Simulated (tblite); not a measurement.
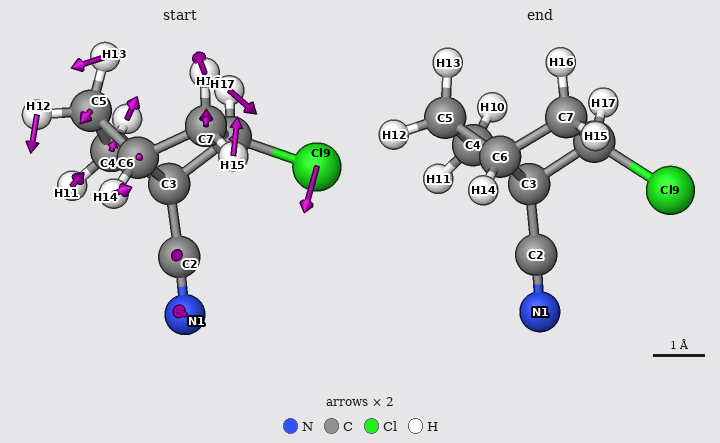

The structure of C₇H₈ClN before (left) and after (right) a relaxation, at one scale. The purple arrows give the displacements, magnified 2 times.

The picture is a ball-and-stick view, seen at a tilt.

The calculation used tblite 0.8.0, GFN2-xTB geometry optimisation, gas phase. 

### Describe what moved and what it gained.

Over 74 geometry steps the energy falls by 4.27 kcal/mol. The atom that moves furthest after the best rigid fit is the Cl atom (0.59 Å). Largest moves by element: Cl 0.59 Å, H 0.42 Å, N 0.29 Å, C 0.20 Å. Among the contacts that change: C–C 1.455 → 1.425 Å, C–C 1.530 → 1.556 Å, C–Cl 1.806 → 1.781 Å, C–C 1.556 → 1.538 Å. Among the angles between lasting bonds that change: C–C–Cl 121.4° → 114.6°, C–C–C 117.7° → 123.1°, C–C–H 112.6° → 116.2°.
